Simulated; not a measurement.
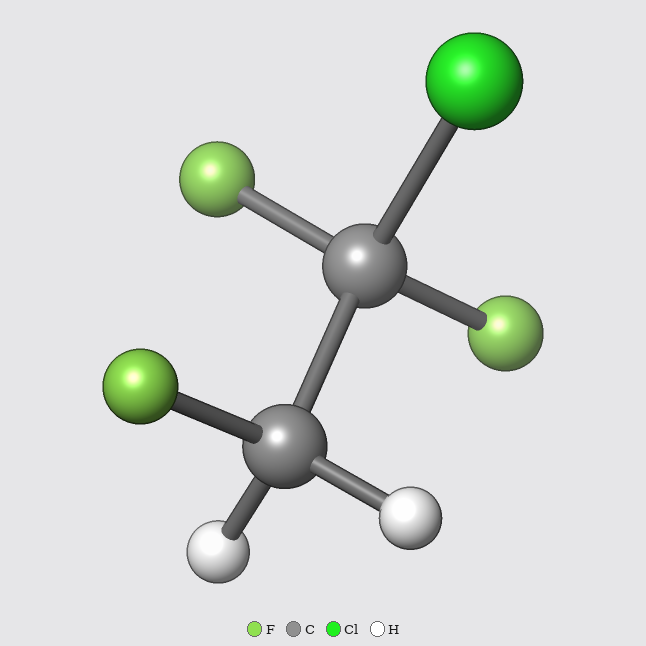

Every bond is drawn as one stick, whatever its order.

The computed structure is the end point of a PBE0-D4/def2-TZVP optimisation.

Identify the structure.

It has 8 atoms: 2 carbon, 2 hydrogen, 1 chlorine and 3 fluorine (C₂H₂ClF₃). This geometry has C1 symmetry. Coordination: 2 C tetrahedral.

Timing: the PBE0-D4/def2-TZVP run behind this (8 atoms in its input) took 40 s of wall time on 4 threads of virtual AMD Turin. The host was shared with other jobs. The program was a development build.
